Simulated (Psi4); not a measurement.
## Run report: GaHClO, single-point calculation

GaHClO, multiplicity 2, computed with B2PLYP/6-31G*, UKS (Psi4 1.11).

The geometry comes from this level: PBE0-D4/def2-TZVP.

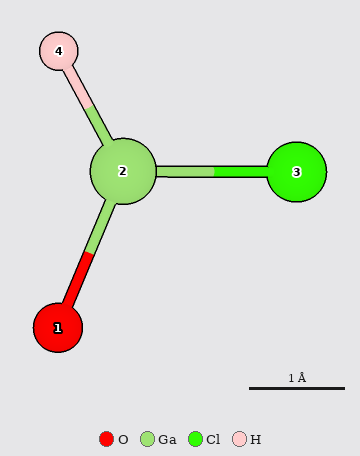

**Figure 1.** The structure as given in the input (ball-and-stick view, seen at a tilt; atoms are numbered from 1 in the order of the input). Sticks mark near contacts. Bond lengths as drawn: Cl–Ga 2.13 Å, Ga–H 1.54 Å and Ga–O 1.80 Å.

Input (calc.in):
```
memory 1600 MB

molecule molecule1 {
  0 2
  O     -3.28774551    -0.22242076    -0.40099988
  Ga     0.05839254     0.27268748    -0.11565124
  Cl     1.98553524    -2.94287049     1.33943788
  H      1.34869754     2.77884227    -0.86114819
  units bohr
  symmetry c1
}

set reference uks
set puream true
set scf_type df
set dft_radial_points 99
set dft_spherical_points 590
set num_frozen_docc 15
set df_basis_scf cc-pvtz-jkfit
set maxiter 100

E, wfn = energy("b2plyp/6-31G*", return_wfn=True)
print_variables()
```

Hardware: 1 thread of Intel Xeon (Sapphire Rapids), 16 GiB of memory available, shared host.

Command:
```bash
psi4 -i calc.in -o calc.out -n 1
```

The program's output:
```
Psi4 1.11 release

   => Loading Basis Set <=

    Name: 6-31G*
    Role: ORBITAL
    Keyword: BASIS

         ---------------------------------------------------------
                                   SCF
                              UKS Reference
                        1 Threads,   1525 MiB Core
         ---------------------------------------------------------

  ==> Geometry <==

    Molecular point group: c1
    Full point group: C1

    Geometry (in Bohr), charge = 0, multiplicity = 2:

       Center              X                  Y                   Z               Mass
    ------------   -----------------  -----------------  -----------------  -----------------
         O           -3.471609795612     0.479586415784    -0.662258546373    15.994914619570
         GA          -0.125471745612     0.974694655784    -0.376909906373    68.925573500000
         CL           1.801670954388    -2.240863314216     1.078179213627    34.968852682000
         H            1.164833254388     3.480849445784    -1.122406856373     1.007825032230

  Running in c1 symmetry.

  Rotational constants: A =      0.53708  B =      0.11750  C =      0.09641 [cm^-1]
  Rotational constants: A =  16101.19618  B =   3522.54846  C =   2890.23555 [MHz]
  Nuclear repulsion =  240.936455086215517

  Charge       = 0
  Multiplicity = 2
  Electrons    = 57
  Nalpha       = 29
  Nbeta        = 28

  ==> Algorithm <==

  SCF Algorithm Type is DF.
  DIIS enabled.
  MOM disabled.
  Fractional occupation disabled.
  Guess Type is SAD.
  Energy threshold   = 1.00e-06
  Density threshold  = 1.00e-06
  Integral threshold = 1.00e-12

  ==> Primary Basis <==

  Basis Set: 6-31G*
    Blend: 6-31G*
    Number of shells: 28
    Number of basis functions: 66
    Number of Cartesian functions: 71
    Spherical Harmonics?: true
    Max angular momentum: 2

  ==> DFT Potential <==

   => LibXC <=

    Version 7.1.2

   => Composite Functional: B2PLYP <=

    B2PLYP Double Hybrid Exchange-Correlation Functional

    Deriv               =              1
    GGA                 =           TRUE
    Meta                =          FALSE

    Exchange Hybrid     =           TRUE
    MP2 Hybrid          =           TRUE

   => Exchange Functionals <=

    0.4700     XC_GGA_X_B88

   => Exact (HF) Exchange <=

    0.5300               HF

   => Correlation Functionals <=

    0.7300     XC_GGA_C_LYP

   => MP2 Correlation <=

    0.2700       MP2

   => LibXC Density Thresholds  <==

    XC_GGA_C_LYP:  1.00E-14
    XC_GGA_X_B88:  1.00E-15

   => Molecular Quadrature <=

    Radial Scheme          =       TREUTLER
    Pruning Scheme         =           NONE
    Nuclear Scheme         =       TREUTLER

    Blocking Scheme        =         OCTREE
    BS radius alpha        =              1
    Pruning alpha          =              1
    Radial Points          =             99
    Spherical Points       =            590
    Total Points           =         224239
    Total Blocks           =           1719
    Max Points             =            256
    Max Functions          =             64
    Weights Tolerance      =       1.00E-15

   => Loading Basis Set <=

    Name: CC-PVTZ-JKFIT
    Role: JKFIT
    Keyword: DF_BASIS_SCF

  ==> Integral Setup <==

  DFHelper Memory: AOs need 0.016 GiB; user supplied 0.805 GiB.
  SCF_SUBTYPE=INCORE selected. In-core MEM_DF algorithm will be used.
  Using in-core AOs.

  ==> MemDFJK: Density-Fitted J/K Matrices <==

    J tasked:                   Yes
    K tasked:                   Yes
    wK tasked:                   No
    Memory [MiB]:               823
    Algorithm:                 Core
    Schwarz Cutoff:           1E-12
    Mask sparsity (%):       1.8365
    Fitting Condition:        1E-10

   => Auxiliary Basis Set <=

  Basis Set: CC-PVTZ-JKFIT
    Blend: CC-PVTZ-JKFIT
    Number of shells: 123
    Number of basis functions: 437
    Number of Cartesian functions: 545
    Spherical Harmonics?: true
    Max angular momentum: 4

  Cached 100.0% of DFT collocation blocks in 0.313 [GiB].

  Minimum eigenvalue in the overlap matrix is 2.7113611407E-02.
  Reciprocal condition number of the overlap matrix is 8.0805692291E-03.
    Using symmetric orthogonalization.

  ==> Pre-Iterations <==

  SCF Guess: Superposition of Atomic Densities via on-the-fly atomic UHF (no occupation information).

   -------------------------
    Irrep   Nso     Nmo
   -------------------------
     A         66      66
   -------------------------
    Total      66      66
   -------------------------

  ==> Iterations <==

                           Total Energy        Delta E     RMS |[F,P]|

   @DF-UKS iter SAD: -2455.76531875994306   -2.45577e+03   0.00000e+00
   @DF-UKS iter   1: -2457.78715910496203   -2.02184e+00   4.32692e-02 DIIS/ADIIS
   @DF-UKS iter   2: -2445.68474394347413    1.21024e+01   1.18709e-01 ADIIS
   @DF-UKS iter   3: -2459.09908564309035   -1.34143e+01   2.48428e-02 DIIS/ADIIS
   @DF-UKS iter   4: -2459.39771729967697   -2.98632e-01   1.26085e-02 DIIS/ADIIS
   @DF-UKS iter   5: -2459.77626165070660   -3.78544e-01   4.10170e-03 DIIS/ADIIS
   @DF-UKS iter   6: -2459.82150375498031   -4.52421e-02   8.44232e-04 DIIS/ADIIS
   @DF-UKS iter   7: -2459.82499216066117   -3.48841e-03   3.32532e-04 DIIS/ADIIS
   @DF-UKS iter   8: -2459.82562809671663   -6.35936e-04   1.59604e-04 DIIS/ADIIS
   @DF-UKS iter   9: -2459.82584313643156   -2.15040e-04   8.23855e-05 DIIS
   @DF-UKS iter  10: -2459.82596376862966   -1.20632e-04   6.34690e-05 DIIS
   @DF-UKS iter  11: -2459.82609033787048   -1.26569e-04   3.78795e-05 DIIS
   @DF-UKS iter  12: -2459.82615609967525   -6.57618e-05   1.80518e-05 DIIS
   @DF-UKS iter  13: -2459.82616352583364   -7.42616e-06   4.28105e-06 DIIS
   @DF-UKS iter  14: -2459.82616398346363   -4.57630e-07   1.55034e-06 DIIS
   @DF-UKS iter  15: -2459.82616400812776   -2.46641e-08   4.21254e-07 DIIS
  Energy and wave function converged.

  ==> Post-Iterations <==

   Electrons on quadrature grid:
      Nalpha   =   28.9999990352 ; deviation = -9.648e-07
      Nbeta    =   27.9999996658 ; deviation = -3.342e-07
      Ntotal   =   56.9999987010 ; deviation = -1.299e-06

   @Spin Contamination Metric:   5.585976549E-03
   @S^2 Expected:                7.500000000E-01
   @S^2 Observed:                7.555859765E-01
   @S   Expected:                5.000000000E-01
   @S   Observed:                5.000000000E-01

    Orbital Energies [Eh]
    ---------------------

    Alpha Occupied:

       1A   -375.242840     2A   -102.902138     3A    -46.945939
       4A    -41.525365     5A    -41.522353     6A    -41.521448
       7A    -19.804674     8A     -9.913537     9A     -7.552231
      10A     -7.548085    11A     -7.547540    12A     -5.954198
      13A     -4.160818    14A     -4.155620    15A     -4.153215
      16A     -1.142311    17A     -1.055634    18A     -1.048531
      19A     -1.046740    20A     -1.045782    21A     -1.025614
      22A     -0.923758    23A     -0.546049    24A     -0.511052
      25A     -0.446924    26A     -0.431311    27A     -0.420450
      28A     -0.393096    29A     -0.383350

    Alpha Virtual:

      30A     -0.014176    31A      0.017601    32A      0.058687
      33A      0.091256    34A      0.140348    35A      0.159686
      36A      0.240658    37A      0.256418    38A      0.422573
      39A      0.432065    40A      0.494019    41A      0.528109
      42A      0.559305    43A      0.588573    44A      0.617224
      45A      0.622131    46A      0.772605    47A      0.983332
      48A      0.985400    49A      1.003694    50A      1.013894
      51A      1.071735    52A      1.080623    53A      1.123265
      54A      1.254219    55A      1.333017    56A      1.558559
      57A      1.869014    58A      1.879903    59A      2.007995
      60A      2.013717    61A      2.243859    62A      2.974510
      63A      3.001496    64A      3.045710    65A      3.121855
      66A      3.223225

    Beta Occupied:

       1A   -375.242971     2A   -102.901973     3A    -46.945644
       4A    -41.525335     5A    -41.521980     6A    -41.521116
       7A    -19.774413     8A     -9.913377     9A     -7.551687
      10A     -7.548029    11A     -7.547370    12A     -5.953911
      13A     -4.160846    14A     -4.154979    15A     -4.152639
      16A     -1.077963    17A     -1.054801    18A     -1.048543
      19A     -1.045737    20A     -1.044217    21A     -0.980735
      22A     -0.921004    23A     -0.537189    24A     -0.429685
      25A     -0.424577    26A     -0.405740    27A     -0.382392
      28A     -0.378422

    Beta Virtual:

      29A     -0.067243    30A     -0.012452    31A      0.024744
      32A      0.069928    33A      0.093174    34A      0.146522
      35A      0.158819    36A      0.253527    37A      0.265003
      38A      0.426444    39A      0.431290    40A      0.494503
      41A      0.529858    42A      0.559540    43A      0.589973
      44A      0.619738    45A      0.626707    46A      0.777842
      47A      0.984207    48A      0.987226    49A      1.004968
      50A      1.072819    51A      1.098534    52A      1.109937
      53A      1.145886    54A      1.279976    55A      1.334955
      56A      1.595998    57A      1.943929    58A      1.951486
      59A      2.019326    60A      2.082488    61A      2.273870
      62A      2.973977    63A      3.000946    64A      3.046379
      65A      3.122644    66A      3.228412

    Final Occupation by Irrep:
              A
    DOCC [    28 ]
    SOCC [     1 ]
    NA   [    29 ]
    NB   [    28 ]

  @DF-UKS Final Energy: -2459.82616400812776

   => Energetics <=

    Nuclear Repulsion Energy =            240.9364550862155170
    One-Electron Energy =               -3902.6393502908258597
    Two-Electron Energy =                1255.3276794218554642
    DFT Exchange-Correlation Energy =     -53.4509482253730042
    Empirical Dispersion Energy =           0.0000000000000000
    VV10 Nonlocal Energy =                  0.0000000000000000
    Total Energy =                      -2459.8261640081277619

  UHF NO Occupations:
  HONO-2 :   27  A 1.9989928
  HONO-1 :   28  A 1.9988996
  HONO-0 :   29  A 1.0000000
  LUNO+0 :   30  A 0.0011004
  LUNO+1 :   31  A 0.0010072
  LUNO+2 :   32  A 0.0005223
  LUNO+3 :   33  A 0.0001590

Computation Completed

Properties will be evaluated at   0.000000,   0.000000,   0.000000 [a0]

Properties computed using the SCF density matrix

 Multipole Moments:

 ------------------------------------------------------------------------------------
     Multipole            Electronic (a.u.)      Nuclear  (a.u.)        Total (a.u.)
 ------------------------------------------------------------------------------------

 L = 1.  Multiply by 2.5417464519 to convert [e a0] to [Debye]
 Dipole X            :          0.2925819            0.1307370            0.4233189
 Dipole Y            :          1.2890985           -0.5616012            0.7274973
 Dipole Z            :         -0.4330180            0.2243643           -0.2086537
 Magnitude           :                                                    0.8671721

 ------------------------------------------------------------------------------------

	total time  =          7 seconds =       0.12 minutes

   => Loading Basis Set <=

    Name: (6-31G* AUX)
    Role: RIFIT
    Keyword: DF_BASIS_MP2

	 --------------------------------------------------------
	                          DF-MP2
	      2nd-Order Density-Fitted Moller-Plesset Theory
	              UMP2 Wavefunction,   1 Threads

	 --------------------------------------------------------

	 --------------------------------------------------------
	                 NBF =    66, NAUX =   260
	 --------------------------------------------------------
	   CLASS    FOCC     OCC    AOCC    AVIR     VIR    FVIR
	   ALPHA      15      29      14      37      37       0
	    BETA      15      28      13      38      38       0
	 --------------------------------------------------------

	-----------------------------------------------------------
	 ==================> DF-MP2 Energies <====================
	-----------------------------------------------------------
	 Reference Energy          =   -2459.8261640081277619 [Eh]
	 Singles Energy            =      -0.0000000000000000 [Eh]
	 Same-Spin Energy          =      -0.1855072537278781 [Eh]
	 Opposite-Spin Energy      =      -0.4267215563902752 [Eh]
	 Correlation Energy        =      -0.6122288101181532 [Eh]
	 Total Energy              =   -2460.4383928182460295 [Eh]
	-----------------------------------------------------------
	 ================> DF-SCS-MP2 Energies <==================
	-----------------------------------------------------------
	 SCS Same-Spin Scale       =       0.3333333333333333 [-]
	 SCS Opposite-Spin Scale   =       1.2000000000000000 [-]
	 SCS Same-Spin Energy      =      -0.0618357512426260 [Eh]
	 SCS Opposite-Spin Energy  =      -0.5120658676683302 [Eh]
	 SCS Correlation Energy    =      -0.5739016189109563 [Eh]
	 SCS Total Energy          =   -2460.4000656270386571 [Eh]
	-----------------------------------------------------------

    B2PLYP Energy Summary
    ---------------------
    DFT Reference Energy                  = -2459.8261640081277619
    Scaled MP2 Correlation                =    -0.1653017787319014
    @Final double-hybrid DFT total energy = -2459.9914657868598624

	total time  =          0 seconds =       0.00 minutes

  Variable Map:
  ----------------------------------------------------------------------------
  "B2PLYP DOUBLE-HYBRID CORRECTION ENERGY" =>      -0.165301778732
  "B2PLYP TOTAL ENERGY"                    =>   -2459.991465786860
  "CURRENT ENERGY"                         =>   -2459.991465786860
  "CURRENT REFERENCE ENERGY"               =>   -2459.826164008128
  "DD SOLVATION ENERGY"                    =>       0.000000000000
  "DFT FUNCTIONAL TOTAL ENERGY"            =>   -2459.826164008128
  "DFT TOTAL ENERGY"                       =>   -2459.991465786860
  "DFT VV10 ENERGY"                        =>       0.000000000000
  "DFT XC ENERGY"                          =>     -53.450948225373
  "DOUBLE-HYBRID CORRECTION ENERGY"        =>      -0.165301778732
  "GRID ELECTRONS ALPHA"                   =>      28.999999035249
  "GRID ELECTRONS BETA"                    =>      27.999999665768
  "GRID ELECTRONS TOTAL"                   =>      56.999998701016
  "NUCLEAR REPULSION ENERGY"               =>     240.936455086216
  "ONE-ELECTRON ENERGY"                    =>   -3902.639350290826
  "PCM POLARIZATION ENERGY"                =>       0.000000000000
  "PE ENERGY"                              =>       0.000000000000
  "SCF ITERATION ENERGY"                   =>   -2459.826164008128
  "SCF ITERATIONS"                         =>      15.000000000000
  "SCF TOTAL ENERGY"                       =>   -2459.826164008128
  "TWO-ELECTRON ENERGY"                    =>    1255.327679421855
  "XC GRID RADIAL POINTS"                  =>      99.000000000000
  "XC GRID SPHERICAL POINTS"               =>     590.000000000000
  "XC GRID TOTAL POINTS"                   =>  224239.000000000000

  Array Variable Map:
  ----------------------------------------------------------------------------
  "CURRENT DIPOLE"                         =>       0.423318908205 ... -0.208653658621 1 by 3
  "SCF DIPOLE"                             =>       0.423318908205 ... -0.208653658621 1 by 3
  "SCF TOTAL ENERGIES"                     =>   -2455.765318759943 ... -2459.826164008128 1 by 16

    Psi4 run time: 0:00:06.61
```

Results in brief:

| quantity | value |
| --- | --- |
| outcome | converged |
| total energy | −2459.991466 hartree |
| SCF energy | −2459.826164 hartree |
| basis functions | 66 |
| ⟨S²⟩ | 0.756 |
| wall time | 7.5 s |
| peak memory | 0.56 GiB |
